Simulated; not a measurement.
## Geometry relaxation, with input and output: GaHClOF

The run: geometry relaxation of GaHClOF, SMILES [OH][Ga]([F])[Cl]. Method and program: HF/3-21G, RHF.

The geometry comes from this level: PBE0-D4/def2-TZVP. Figures and captions count atoms from 1; the log counts them from 0 in places.

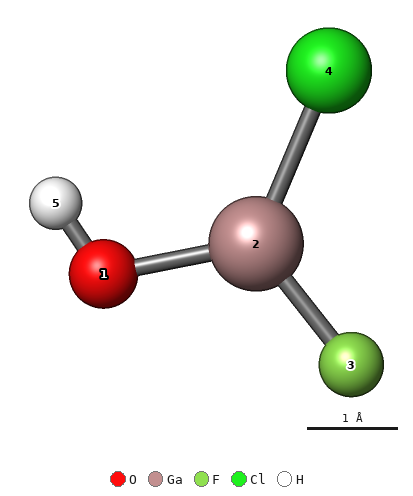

Figure 1. The input geometry (ball-and-stick view, seen on its broad side; atoms are numbered from 1 in the order of the input). Sticks mark near contacts. Bond lengths as drawn: Cl–Ga 2.11 Å, F–Ga 1.73 Å, Ga–O 1.76 Å and H–O 0.96 Å.

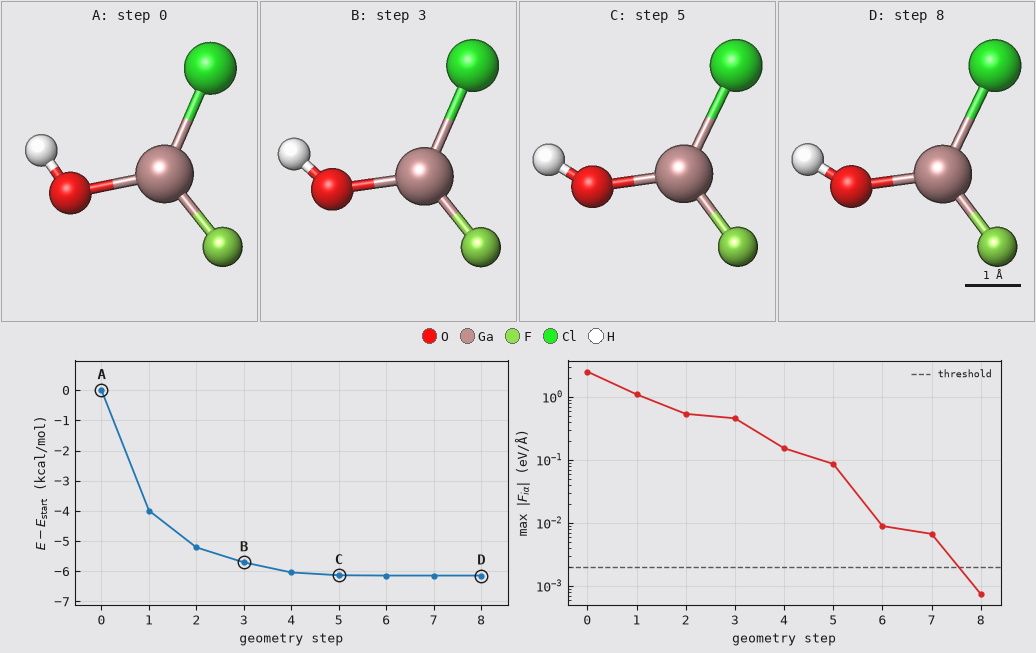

Figure 2. Frames of the relaxation (ball-and-stick view, seen at a tilt) above the curves, on which the letters mark them (the first geometry is step 0 here and step 1 in the log).

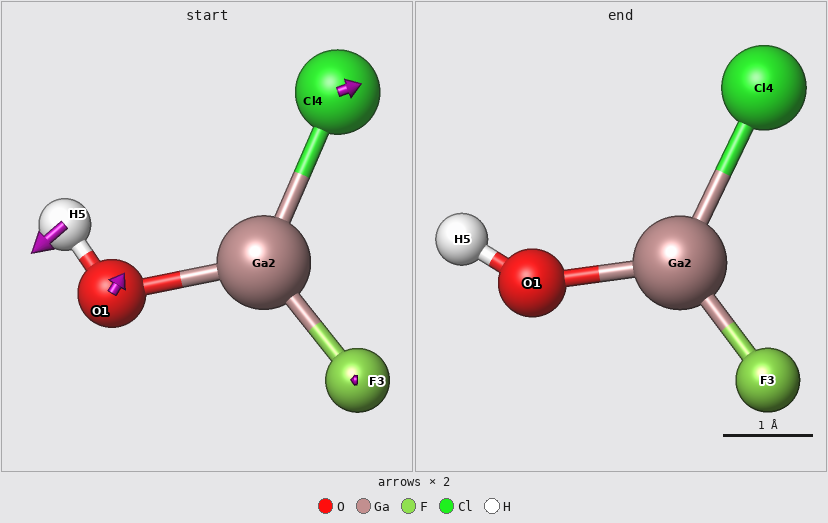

Figure 3. Before (left) and after (right) the relaxation, at one scale (ball-and-stick view, seen at a tilt). The pink arrows give the displacements, magnified 2 times. The atom that moves furthest after the best rigid fit is H5 (0.26 Å). Largest moves by element: H 0.26 Å, Cl 0.15 Å, O 0.14 Å, F 0.04 Å, Ga 0.02 Å. Among the contacts that change: Ga2–Cl4 2.115 → 2.209 Å, O1–Ga2 1.761 → 1.692 Å, Ga2–F3 1.733 → 1.688 Å, O1–H5 0.961 → 0.954 Å. Among the angles that change: Ga2–O1–H5 113.2° → 140.6°, O1–Ga2–F3 117.4° → 119.5°. After 8 geometry steps the energy has fallen by 6.14 kcal/mol. Largest force component: 2.5 eV/Å at the start, 0.00074 eV/Å at the end. (Atoms are counted from 1 in the order of the input.)

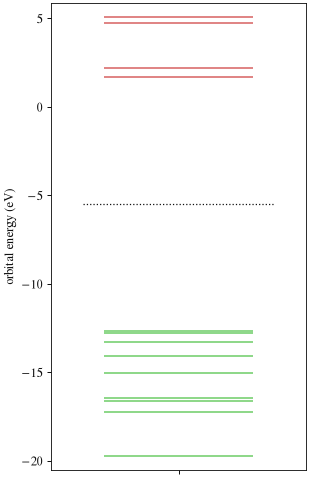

Figure 4. Orbital energies near the frontier; the dotted line parts filled from empty levels, and levels within 0.02 eV of each other stand side by side. Highest filled −12.69 eV, lowest empty 1.71 eV, 14.40 eV apart.

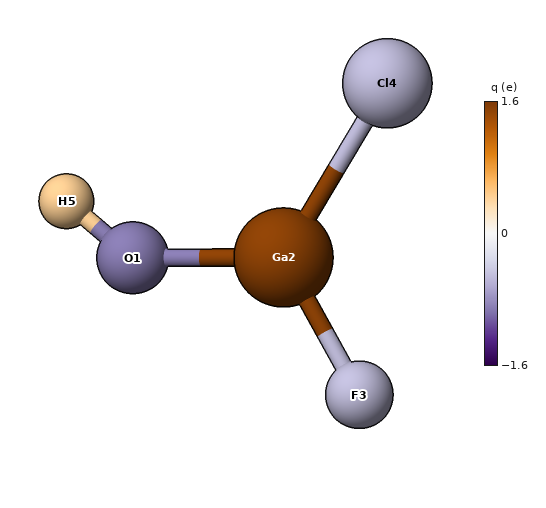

Figure 5. Mulliken charges, as the colour of each atom (ball-and-stick view, seen at a tilt; atoms are numbered from 1 in the order of the input; Mulliken charges depend strongly on the basis). By element: O −0.90, Ga +1.49, F −0.51, Cl −0.52 and H +0.44 e.

These pictures come from the run below.

**The input**
```yaml
crystal:
  periodic: [false, false, false]
  atoms:
    - {symbol: O, position_ang: [-0.411400, -1.212900, 0.567400]}
    - {symbol: Ga, position_ang: [0.024700, 0.194000, -0.397200]}
    - {symbol: F, position_ang: [-0.341800, 0.143700, -2.089800]}
    - {symbol: Cl, position_ang: [0.960300, 1.923100, 0.382300]}
    - {symbol: H, position_ang: [-0.182000, -1.121400, 1.495800]}
basis:
  gaussian:
    orbitals: 3-21G.json
hamiltonian:
  xc: hf
relax:
  f_tol: 0.002
output: {orbitals: {seedname: orbitals}}
```

Launched with:
```bash
dft run molecule.yaml --threads 1 --pin off --max-ram 3480MiB --events-out events.jsonl --progress --plain --runs-dir runs
```

**What the program printed**
```
The last accepted step is kept in runs//last_step.txt (removed where the run ends without a failure and the disk answers)
Functional definition: HF
  name "HF"
  exchange = exact_x
  correlation = 0
590 factors; integrals over basis functions are off by at most 1.7e-4 eV
mean field evaluation 1: about -69256.7565 eV, gradient 4.1e1 eV
mean field evaluation 2: about -69256.8264 eV, gradient 4.2e1 eV
mean field evaluation 4: about -69260.0190 eV, gradient 1.7e0 eV
mean field evaluation 8: about -69260.0418 eV, gradient 2.1e-1 eV
mean field -69260.04194381 eV, -2545.2595952925 hartree, gradient 2.5e-5 eV, S^2 0.000000; 0 other end points of the search recorded, 0 dependent functions left out
the calculation of the forces begins
reference -69260.04194381 eV, -2545.2595952925 hartree; 33, 33 occupied and 23, 23 virtual orbitals, 590 factors
relax step   1: F+E_penalty+E_count = -69260.04194381 eV  Δ(F+E_penalty+E_count) = +0.000e0 eV  max|allowed force component| = 2.509e0 eV/Å  Δτ_max = 0.0000 Å  (39 SCF iters, accepted)
these checks for a lower state are left out or cut short: starts, cluster_reference, orbital_swaps, neighbouring_geometries, increment
590 factors; integrals over basis functions are off by at most 1.7e-4 eV
mean field evaluation 16: about -69260.0848 eV, gradient 5.8e-2 eV
mean field -69260.21488536 eV, -2545.2659507771 hartree, gradient 7.7e-6 eV, S^2 0.000000; 0 other end points of the search recorded, 0 dependent functions left out
the calculation of the forces begins
reference -69260.21488536 eV, -2545.2659507771 hartree; 33, 33 occupied and 23, 23 virtual orbitals, 590 factors
relax step   2: F+E_penalty+E_count = -69260.21488536 eV  Δ(F+E_penalty+E_count) = -1.729e-1 eV  max|allowed force component| = 1.094e0 eV/Å  Δτ_max = 0.0576 Å  (37 SCF iters, accepted)
these checks for a lower state are left out or cut short: starts, cluster_reference, orbital_swaps, neighbouring_geometries, increment
590 factors; integrals over basis functions are off by at most 1.7e-4 eV
mean field evaluation 32: about -69260.2678 eV, gradient 7.9e-6 eV
mean field -69260.26781965 eV, -2545.2678960766 hartree, gradient 7.9e-6 eV, S^2 0.000000; 0 other end points of the search recorded, 0 dependent functions left out
the calculation of the forces begins
reference -69260.26781965 eV, -2545.2678960766 hartree; 33, 33 occupied and 23, 23 virtual orbitals, 590 factors
relax step   3: F+E_penalty+E_count = -69260.26781965 eV  Δ(F+E_penalty+E_count) = -5.293e-2 eV  max|allowed force component| = 5.362e-1 eV/Å  Δτ_max = 0.0442 Å  (37 SCF iters, accepted)
these checks for a lower state are left out or cut short: starts, cluster_reference, orbital_swaps, neighbouring_geometries, increment
590 factors; integrals over basis functions are off by at most 1.7e-4 eV
mean field -69260.28929891 eV, -2545.2686854247 hartree, gradient 7.9e-6 eV, S^2 0.000000; 0 other end points of the search recorded, 0 dependent functions left out
the calculation of the forces begins
reference -69260.28929891 eV, -2545.2686854247 hartree; 33, 33 occupied and 23, 23 virtual orbitals, 590 factors
relax step   4: F+E_penalty+E_count = -69260.28929891 eV  Δ(F+E_penalty+E_count) = -2.148e-2 eV  max|allowed force component| = 4.559e-1 eV/Å  Δτ_max = 0.0580 Å  (36 SCF iters, accepted)
these checks for a lower state are left out or cut short: starts, cluster_reference, orbital_swaps, neighbouring_geometries, increment
590 factors; integrals over basis functions are off by at most 1.7e-4 eV
mean field -69260.30374865 eV, -2545.2692164428 hartree, gradient 8.1e-6 eV, S^2 0.000000; 0 other end points of the search recorded, 0 dependent functions left out
the calculation of the forces begins
reference -69260.30374865 eV, -2545.2692164428 hartree; 33, 33 occupied and 23, 23 virtual orbitals, 590 factors
relax step   5: F+E_penalty+E_count = -69260.30374865 eV  Δ(F+E_penalty+E_count) = -1.445e-2 eV  max|allowed force component| = 1.527e-1 eV/Å  Δτ_max = 0.1211 Å  (36 SCF iters, accepted)
these checks for a lower state are left out or cut short: starts, cluster_reference, orbital_swaps, neighbouring_geometries, increment
590 factors; integrals over basis functions are off by at most 1.7e-4 eV
mean field -69260.30779427 eV, -2545.2693651167 hartree, gradient 8.3e-6 eV, S^2 0.000000; 0 other end points of the search recorded, 0 dependent functions left out
the calculation of the forces begins
reference -69260.30779427 eV, -2545.2693651167 hartree; 33, 33 occupied and 23, 23 virtual orbitals, 590 factors
relax step   6: F+E_penalty+E_count = -69260.30779427 eV  Δ(F+E_penalty+E_count) = -4.046e-3 eV  max|allowed force component| = 8.601e-2 eV/Å  Δτ_max = 0.0361 Å  (36 SCF iters, accepted)
these checks for a lower state are left out or cut short: starts, cluster_reference, orbital_swaps, neighbouring_geometries, increment
590 factors; integrals over basis functions are off by at most 1.7e-4 eV
mean field evaluation 64: about -69260.3082 eV, gradient 1.5e-2 eV
mean field -69260.30822435 eV, -2545.2693809218 hartree, gradient 8.4e-6 eV, S^2 0.000000; 0 other end points of the search recorded, 0 dependent functions left out
the calculation of the forces begins
reference -69260.30822435 eV, -2545.2693809218 hartree; 33, 33 occupied and 23, 23 virtual orbitals, 590 factors
relax step   7: F+E_penalty+E_count = -69260.30822435 eV  Δ(F+E_penalty+E_count) = -4.301e-4 eV  max|allowed force component| = 8.883e-3 eV/Å  Δτ_max = 0.0085 Å  (37 SCF iters, accepted)
these checks for a lower state are left out or cut short: starts, cluster_reference, orbital_swaps, neighbouring_geometries, increment
590 factors; integrals over basis functions are off by at most 1.7e-4 eV
mean field -69260.30823254 eV, -2545.2693812227 hartree, gradient 8.4e-6 eV, S^2 0.000000; 0 other end points of the search recorded, 0 dependent functions left out
the calculation of the forces begins
reference -69260.30823254 eV, -2545.2693812227 hartree; 33, 33 occupied and 23, 23 virtual orbitals, 590 factors
relax step   8: F+E_penalty+E_count = -69260.30823254 eV  Δ(F+E_penalty+E_count) = -8.187e-6 eV  max|allowed force component| = 6.667e-3 eV/Å  Δτ_max = 0.0018 Å  (37 SCF iters, accepted)
these checks for a lower state are left out or cut short: starts, cluster_reference, orbital_swaps, neighbouring_geometries, increment
590 factors; integrals over basis functions are off by at most 1.7e-4 eV
mean field -69260.30823601 eV, -2545.2693813501 hartree, gradient 8.4e-6 eV, S^2 0.000000; 0 other end points of the search recorded, 0 dependent functions left out
the calculation of the forces begins
reference -69260.30823601 eV, -2545.2693813501 hartree; 33, 33 occupied and 23, 23 virtual orbitals, 590 factors
relax step   9: F+E_penalty+E_count = -69260.30823601 eV  Δ(F+E_penalty+E_count) = -3.468e-6 eV  max|allowed force component| = 7.388e-4 eV/Å  Δτ_max = 0.0013 Å  (37 SCF iters, accepted)
590 factors; integrals over basis functions are off by at most 1.7e-4 eV
mean field evaluation 96: about -69257.2519 eV, gradient 4.1e1 eV
mean field -69260.30823601 eV, -2545.2693813501 hartree, gradient 8.4e-6 eV, S^2 0.000000; 1 other end points of the search recorded, 0 dependent functions left out
the calculation of the forces begins
reference -69260.30823601 eV, -2545.2693813501 hartree; 33, 33 occupied and 23, 23 virtual orbitals, 590 factors
Total energy: -69260.30823601 eV, -2545.2693813501 hartree
Atom 0 at    -0.350030    -1.091111     0.600353 Å, force     0.000076     0.000517    -0.000437 eV/Å
Atom 1 at     0.027517     0.208543    -0.415735 Å, force    -0.000019    -0.000479     0.000739 eV/Å
Atom 2 at    -0.348287     0.114872    -2.058637 Å, force    -0.000059    -0.000052    -0.000163 eV/Å
Atom 3 at     1.003738     2.049322     0.318333 Å, force    -0.000007     0.000047    -0.000064 eV/Å
Atom 4 at    -0.283137    -1.355126     1.514185 Å, force     0.000009    -0.000034    -0.000075 eV/Å
Dipole moment:    -0.089863    -0.407778     0.459933 e Å
```

**Trajectory as extended XYZ (Å, eV, eV/Å), 9 frames, from step=1 to step=9**
```
5
Properties=species:S:1:pos:R:3:forces:R:3 step=1 energy=-69260.04194
O    -0.4114   -1.2129    0.5674    0.5914   1.6415  -0.7170
Ga    0.0247    0.1940   -0.3972   -1.5338  -2.5090  -2.0027
F    -0.3418    0.1437   -2.0898    0.3466   0.0688   1.5547
Cl    0.9603    1.9231    0.3823    0.7432   1.3444   0.6845
H    -0.1820   -1.1214    1.4958   -0.1474  -0.5456   0.4805
5
Properties=species:S:1:pos:R:3:forces:R:3 step=2 energy=-69260.21488
O    -0.4023   -1.1893    0.5610    0.4875   1.0939  -0.0230
Ga    0.0124    0.1798   -0.4276   -0.4909  -0.8375  -0.5573
F    -0.3534    0.1183   -2.0905    0.1789   0.1068   0.6417
Cl    0.9855    1.9663    0.4109    0.0326   0.0634   0.0189
H    -0.1923   -1.1487    1.5047   -0.2081  -0.4267  -0.0803
5
Properties=species:S:1:pos:R:3:forces:R:3 step=3 energy=-69260.26782
O    -0.3867   -1.1580    0.5662    0.2488   0.3167   0.5362
Ga    0.0052    0.1710   -0.4398    0.0437   0.0093   0.1759
F    -0.3474    0.1273   -2.0823   -0.0492   0.0055  -0.2489
Cl    0.9861    1.9741    0.3959   -0.0456  -0.0723  -0.0589
H    -0.2073   -1.1879    1.5185   -0.1978  -0.2593  -0.4042
5
Properties=species:S:1:pos:R:3:forces:R:3 step=4 energy=-69260.28930
O    -0.3759   -1.1356    0.5785    0.1601   0.1384   0.4434
Ga    0.0108    0.1778   -0.4405    0.0785   0.0826   0.2724
F    -0.3471    0.1303   -2.0832   -0.0457  -0.0288  -0.1821
Cl    0.9905    1.9950    0.3750   -0.0591  -0.1053  -0.0779
H    -0.2285   -1.2409    1.5286   -0.1338  -0.0868  -0.4559
5
Properties=species:S:1:pos:R:3:forces:R:3 step=5 energy=-69260.30375
O    -0.3578   -1.1093    0.6050    0.0329   0.1369  -0.1527
Ga    0.0225    0.1942   -0.4131    0.0650   0.0953   0.1375
F    -0.3365    0.1423   -2.0595   -0.0599  -0.1140  -0.0519
Cl    1.0006    2.0503    0.3017   -0.0363  -0.1008   0.0362
H    -0.2791   -1.3509    1.5243   -0.0017  -0.0174   0.0308
5
Properties=species:S:1:pos:R:3:forces:R:3 step=6 energy=-69260.30779
O    -0.3502   -1.0926    0.5962    0.0181   0.0076   0.0860
Ga    0.0299    0.2130   -0.4123   -0.0209  -0.0552   0.0022
F    -0.3498    0.1094   -2.0531    0.0034   0.0285  -0.0421
Cl    1.0057    2.0543    0.3167    0.0034   0.0065   0.0075
H    -0.2858   -1.3575    1.5111   -0.0040   0.0127  -0.0536
5
Properties=species:S:1:pos:R:3:forces:R:3 step=7 energy=-69260.30822
O    -0.3502   -1.0926    0.5995    0.0028   0.0089  -0.0061
Ga    0.0277    0.2079   -0.4161   -0.0069  -0.0071  -0.0065
F    -0.3486    0.1153   -2.0591    0.0026   0.0003   0.0070
Cl    1.0033    2.0481    0.3195    0.0020   0.0027   0.0008
H    -0.2824   -1.3522    1.5146   -0.0005  -0.0048   0.0048
5
Properties=species:S:1:pos:R:3:forces:R:3 step=8 energy=-69260.30823
O    -0.3497   -1.0919    0.5999   -0.0007  -0.0001   0.0067
Ga    0.0270    0.2084   -0.4158    0.0033   0.0007  -0.0034
F    -0.3482    0.1150   -2.0589   -0.0006   0.0002   0.0021
Cl    1.0037    2.0488    0.3188   -0.0014  -0.0007  -0.0002
H    -0.2830   -1.3539    1.5145   -0.0005  -0.0001  -0.0052
5
Properties=species:S:1:pos:R:3:forces:R:3 step=9 energy=-69260.30824
O    -0.3500   -1.0911    0.6004    0.0001   0.0005  -0.0004
Ga    0.0275    0.2085   -0.4157    0.0000  -0.0005   0.0007
F    -0.3483    0.1149   -2.0586   -0.0001  -0.0001  -0.0002
Cl    1.0037    2.0493    0.3183    0.0000   0.0000  -0.0001
H    -0.2831   -1.3551    1.5142    0.0000   0.0000  -0.0001
```

**Results in brief**

```json
{"quantity": "outcome", "value": "converged"}
{"quantity": "total energy", "value": "−2545.269381 hartree"}
{"quantity": "basis functions", "value": "56"}
{"quantity": "largest force", "value": "0.001 eV/Å"}
{"quantity": "SCF solution under orbital rotations", "value": "stable"}
{"quantity": "HOMO", "value": "−12.69 eV"}
{"quantity": "LUMO", "value": "1.71 eV"}
{"quantity": "dipole moment", "value": "2.98 D"}
{"quantity": "hardware", "value": "1 thread of Intel Xeon (Granite Rapids), 16 GiB of memory available, shared host"}
{"quantity": "wall time", "value": "6.3 s"}
{"quantity": "peak memory", "value": "0.15 GiB"}
```
